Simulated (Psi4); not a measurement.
**Run report: HfH$_{4}$O$_{4}$, energy and gradient calculation (part 1 of 2)**

The run: energy and gradient calculation of HfH$_{4}$O$_{4}$, multiplicity 3, SMILES O[Hf](O)(O)O. Method and program: TPSS/def2-SVP, UKS, core potentials def2 (Psi4 1.11).

The geometry is that of the parent species in another charge or spin state. The geometry comes from this level: PBE0-D4/def2-TZVP.

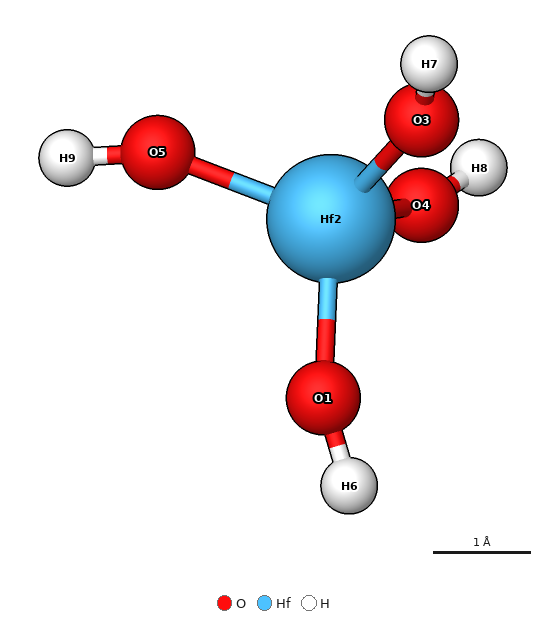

Figure 1. The input geometry (ball-and-stick view, seen at a tilt; atoms are numbered from 1 in the order of the input). Sticks mark near contacts. Bond lengths as drawn: Hf–O 1.93 Å and H–O 0.95 Å.

### Input file (h4hfo4.py)
```python
import psi4

psi4.set_memory(2200000000)
psi4.set_num_threads(1)
psi4.set_output_file('output.dat', False)

mol = psi4.geometry("""
0 3
O     -0.465480     0.093230     1.875660
Hf    -0.000030    -0.000030    -0.000040
O      1.882280     0.386640    -0.225910
O     -0.373310    -1.778130    -0.665360
O     -1.043620     1.298150    -0.984570
H     -0.650000    -0.255480     2.740830
H      2.637200     0.928630    -0.427210
H     -0.213580    -2.562040    -1.179310
H     -1.773460     1.889040    -1.134080
symmetry c1
no_reorient
no_com
""")

psi4.set_options({
    'basis': 'def2-SVP',
    'reference': 'uks',
    'puream': True,
    'e_convergence': 1e-09,
    'd_convergence': 1e-08,
    'scf_type': 'pk',
    'dft_radial_points': 99,
    'dft_spherical_points': 590,
    'maxiter': 100,
})

result, w = psi4.gradient('TPSS', molecule=mol, return_wfn=True)
print('gradient / Eh bohr^-1')
print(result.np.round(6))
print(f'energy = {w.energy():.10f} Eh')
for k, v in sorted(psi4.core.scalar_variables().items()):
    print(f'{k:45s} {v:18.10f}')
```

Launch command:
```bash
python h4hfo4.py
```

### Output
```
Psi4 1.11 release

gradient() will perform analytic gradient computation.

   => Loading Basis Set <=

    Name: DEF2-SVP
    Role: ORBITAL
    Keyword: BASIS

    !!!  WARNING: ECP capability is in beta. Please check occupations closely.  !!!

         ---------------------------------------------------------
                                   SCF
                              UKS Reference
                        1 Threads,   2098 MiB Core
         ---------------------------------------------------------

  ==> Geometry <==

    Molecular point group: c1
    Full point group: C1

    Geometry (in Angstrom), charge = 0, multiplicity = 3:

       Center              X                  Y                   Z               Mass
    ------------   -----------------  -----------------  -----------------  -----------------
         O           -0.465480000000     0.093230000000     1.875660000000    15.994914619570
         HF          -0.000030000000    -0.000030000000    -0.000040000000   179.946557000000
         O            1.882280000000     0.386640000000    -0.225910000000    15.994914619570
         O           -0.373310000000    -1.778130000000    -0.665360000000    15.994914619570
         O           -1.043620000000     1.298150000000    -0.984570000000    15.994914619570
         H           -0.650000000000    -0.255480000000     2.740830000000     1.007825032230
         H            2.637200000000     0.928630000000    -0.427210000000     1.007825032230
         H           -0.213580000000    -2.562040000000    -1.179310000000     1.007825032230
         H           -1.773460000000     1.889040000000    -1.134080000000     1.007825032230

  Running in c1 symmetry.

  Rotational constants: A =      0.09341  B =      0.09341  C =      0.09232 [cm^-1]
  Rotational constants: A =   2800.48550  B =   2800.40007  C =   2767.62358 [MHz]
  Nuclear repulsion =  209.799067165446104

  Charge       = 0
  Multiplicity = 3
  Electrons    = 48
  Nalpha       = 25
  Nbeta        = 23

  ==> Algorithm <==

  SCF Algorithm Type is PK.
  DIIS enabled.
  MOM disabled.
  Fractional occupation disabled.
  Guess Type is SAD.
  Energy threshold   = 1.00e-09
  Density threshold  = 1.00e-08
  Integral threshold = 1.00e-12

  ==> Primary Basis <==

  Basis Set: DEF2-SVP
    Blend: DEF2-SVP
    Number of shells: 48
    Number of basis functions: 108
    Number of Cartesian functions: 117
    Spherical Harmonics?: true
    Max angular momentum: 3

  Core potential: DEF2-SVP
    Number of shells: 4
    Number of ECP primitives: 10
    Number of ECP core electrons: 60
    Max angular momentum: 3

  ==> DFT Potential <==

   => LibXC <=

    Version 7.1.2

   => Composite Functional: TPSS <=

    TPSS Meta-GGA XC Functional

    Deriv               =              1
    GGA                 =           TRUE
    Meta                =           TRUE

    Exchange Hybrid     =          FALSE
    MP2 Hybrid          =          FALSE

   => Exchange Functionals <=

    1.0000   XC_MGGA_X_TPSS

   => Correlation Functionals <=

    1.0000   XC_MGGA_C_TPSS

   => LibXC Density Thresholds  <==

    XC_MGGA_C_TPSS:  1.00E-15
    XC_MGGA_X_TPSS:  1.00E-15

   => Molecular Quadrature <=

    Radial Scheme          =       TREUTLER
    Pruning Scheme         =           NONE
    Nuclear Scheme         =       TREUTLER

    Blocking Scheme        =         OCTREE
    BS radius alpha        =              1
    Pruning alpha          =              1
    Radial Points          =             99
    Spherical Points       =            590
    Total Points           =         504303
    Total Blocks           =           3621
    Max Points             =            256
    Max Functions          =            105
    Weights Tolerance      =       1.00E-15

  ==> Integral Setup <==

  Using in-core PK algorithm.
   Calculation information:
      Number of atoms:                   9
      Number of AO shells:              48
      Number of primitives:             87
      Number of atomic orbitals:       117
      Number of basis functions:       108

      Integral cutoff                 1.00e-12
      Number of threads:                 1

  Performing in-core PK
  Using 34650882 doubles for integral storage.
  We computed 574246 shell quartets total.
  Whereas there are 692076 unique shell quartets.

  ==> DiskJK: Disk-Based J/K Matrices <==

    J tasked:                  Yes
    K tasked:                   No
    wK tasked:                  No
    Memory [MiB]:             1037
    Schwarz Cutoff:          1E-12

  Cached 20.0% of DFT collocation blocks in 0.507 [GiB].

  Minimum eigenvalue in the overlap matrix is 8.2240255600E-03.
  Reciprocal condition number of the overlap matrix is 1.9295219925E-03.
    Using symmetric orthogonalization.

  ==> Pre-Iterations <==

  SCF Guess: Superposition of Atomic Densities via on-the-fly atomic UHF (no occupation information).

   -------------------------
    Irrep   Nso     Nmo
   -------------------------
     A        108     108
   -------------------------
    Total     108     108
   -------------------------

  ==> Iterations <==

                        Total Energy        Delta E     RMS |[F,P]|

   @UKS iter SAD:  -350.22862674107620   -3.50229e+02   0.00000e+00
   @UKS iter   1:  -350.36823481130386   -1.39608e-01   1.24884e-02 DIIS/ADIIS
   @UKS iter   2:  -342.62613477482455    7.74210e+00   3.31183e-02 DIIS/ADIIS
   @UKS iter   3:  -350.69381542282810   -8.06768e+00   8.14711e-03 DIIS/ADIIS
   @UKS iter   4:  -350.59128120474890    1.02534e-01   9.37581e-03 DIIS/ADIIS
   @UKS iter   5:  -350.88712008597764   -2.95839e-01   6.14912e-03 DIIS/ADIIS
   @UKS iter   6:  -350.96864885754610   -8.15288e-02   4.79712e-03 DIIS/ADIIS
   @UKS iter   7:  -351.09032323509808   -1.21674e-01   2.47253e-03 DIIS/ADIIS
   @UKS iter   8:  -351.04906339123181    4.12598e-02   3.61282e-03 DIIS/ADIIS
   @UKS iter   9:  -351.07746946281281   -2.84061e-02   2.87160e-03 DIIS/ADIIS
   @UKS iter  10:  -351.08041878893016   -2.94933e-03   2.82931e-03 DIIS/ADIIS
   @UKS iter  11:  -351.13594180718025   -5.55230e-02   6.67104e-04 DIIS/ADIIS
   @UKS iter  12:  -351.13431870810297    1.62310e-03   8.60808e-04 DIIS/ADIIS
   @UKS iter  13:  -351.13682942818372   -2.51072e-03   6.33532e-04 DIIS/ADIIS
   @UKS iter  14:  -351.13370657972246    3.12285e-03   9.21169e-04 DIIS/ADIIS
   @UKS iter  15:  -351.13333013069473    3.76449e-04   9.49925e-04 DIIS/ADIIS
   @UKS iter  16:  -351.13213357717905    1.19655e-03   1.03742e-03 DIIS/ADIIS
   @UKS iter  17:  -351.13460241005498   -2.46883e-03   8.49679e-04 DIIS/ADIIS
   @UKS iter  18:  -351.13894719335997   -4.34478e-03   3.13870e-04 DIIS/ADIIS
   @UKS iter  19:  -351.13896541504937   -1.82217e-05   3.08048e-04 DIIS/ADIIS
   @UKS iter  20:  -351.13959605473218   -6.30640e-04   6.67224e-05 DIIS
   @UKS iter  21:  -351.13961710647197   -2.10517e-05   3.72831e-05 DIIS
   @UKS iter  22:  -351.13961760831728   -5.01845e-07   3.61346e-05 DIIS
   @UKS iter  23:  -351.13962386838307   -6.26007e-06   1.94679e-05 DIIS
   @UKS iter  24:  -351.13962637796357   -2.50958e-06   3.14921e-06 DIIS
   @UKS iter  25:  -351.13962622061246    1.57351e-07   5.84642e-06 DIIS
   @UKS iter  26:  -351.13962609186785    1.28745e-07   7.31997e-06 DIIS
   @UKS iter  27:  -351.13962644185852   -3.49991e-07   1.52654e-06 DIIS
   @UKS iter  28:  -351.13962645678930   -1.49308e-08   4.50217e-07 DIIS
   @UKS iter  29:  -351.13962645769925   -9.09949e-10   2.57133e-07 DIIS
   @UKS iter  30:  -351.13962645801058   -3.11331e-10   1.43745e-07 DIIS
   @UKS iter  31:  -351.13962645814127   -1.30683e-10   4.60002e-08 DIIS
   @UKS iter  32:  -351.13962645813666    4.60432e-12   5.10993e-08 DIIS
   @UKS iter  33:  -351.13962645815354   -1.68825e-11   9.12808e-09 DIIS
  Energy and wave function converged.

  ==> Post-Iterations <==

   Electrons on quadrature grid:
      Nalpha   =   25.0000039712 ; deviation = 3.971e-06
      Nbeta    =   23.0000019538 ; deviation = 1.954e-06
      Ntotal   =   48.0000059250 ; deviation = 5.925e-06

   @Spin Contamination Metric:   3.914458634E-03
   @S^2 Expected:                2.000000000E+00
   @S^2 Observed:                2.003914459E+00
   @S   Expected:                1.000000000E+00
   @S   Observed:                1.000000000E+00

    Orbital Energies [Eh]
    ---------------------

    Alpha Occupied:

       1A    -18.933165     2A    -18.933090     3A    -18.932953
       4A    -18.932912     5A     -2.399659     6A     -1.282940
       7A     -1.282558     8A     -1.282080     9A     -0.933503
      10A     -0.919560    11A     -0.919243    12A     -0.919116
      13A     -0.497499    14A     -0.480834    15A     -0.480824
      16A     -0.480738    17A     -0.358317    18A     -0.349548
      19A     -0.333400    20A     -0.329843    21A     -0.320544
      22A     -0.320191    23A     -0.306574    24A     -0.306144
      25A     -0.044914

    Alpha Virtual:
```

The Psi4 run behind this (9 atoms in its input) took 3.2 min of wall time on one thread of AMD EPYC 9R45 (Zen 5). The host was shared with other jobs, which can slow a run.
